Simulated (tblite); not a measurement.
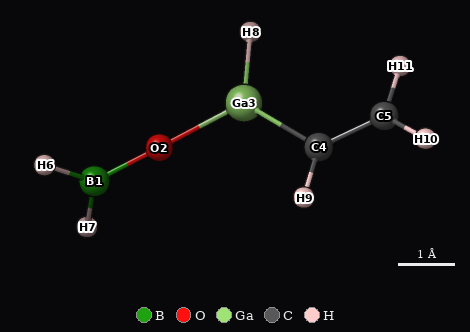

Fig. 1: The structure as given in the input (ball-and-stick view, seen at a tilt; atoms are numbered from 1 in the order of the input). Sticks mark near contacts. Bond lengths as drawn: B–H 1.18 Å, B–O 1.33 Å, C–C 1.33 Å, C–Ga 2.01 Å, C–H 1.08 to 1.09 Å, Ga–H 1.56 Å and Ga–O 1.74 Å.

# Run report: C₂H₆BGaO, nudged elastic band

- system: C₂H₆BGaO, SMILES B[O][GaH][CH]=C
- method: GFN1-xTB nudged elastic band, gas phase (tblite 0.8.0)

Log
```
image   E - E0 / eV
  0       0.0000
  1       0.0181
  2       0.0773
  3       0.0092
  4      -0.0002
```

This output came from the following input.

Input file
```
{"job": {"images": 5, "spring": 3.0, "start": "scan", "climb": false, "fmax": 0.1, "method": "GFN1-xTB", "steps": 200, "xc": "GFN1-xTB", "basis": "xTB", "kind": "neb"}, "charge": 0, "multiplicity": 1}
B      2.794017     0.936713     0.258008
O      1.584754     0.427182     0.473609
Ga     0.011372    -0.241354     0.775975
C     -1.294403    -0.328123    -0.752587
C     -2.512212    -0.826589    -0.595008
H      2.978222     2.093737     0.403815
H      3.676351     0.230813    -0.084195
H     -0.180202    -0.702674     2.257547
H     -0.973544     0.048790    -1.723596
H     -3.231468    -0.883525    -1.401545
H     -2.847461    -1.205326     0.362015
```

The first line tells a small driver script what to run in tblite; the rest is the geometry in Å.

Launched with:
```bash
OMP_NUM_THREADS=1 python <driver script> task.json out
```

Results in brief

- outcome: converged
- forward barrier: 0.077 eV
- hardware: 1 CPU thread, shared host
- wall time: 2.7 s
- peak memory: 0.43 GiB

Hardware used: one thread of Intel Xeon at 2.5 GHz. The machine was shared with other jobs.
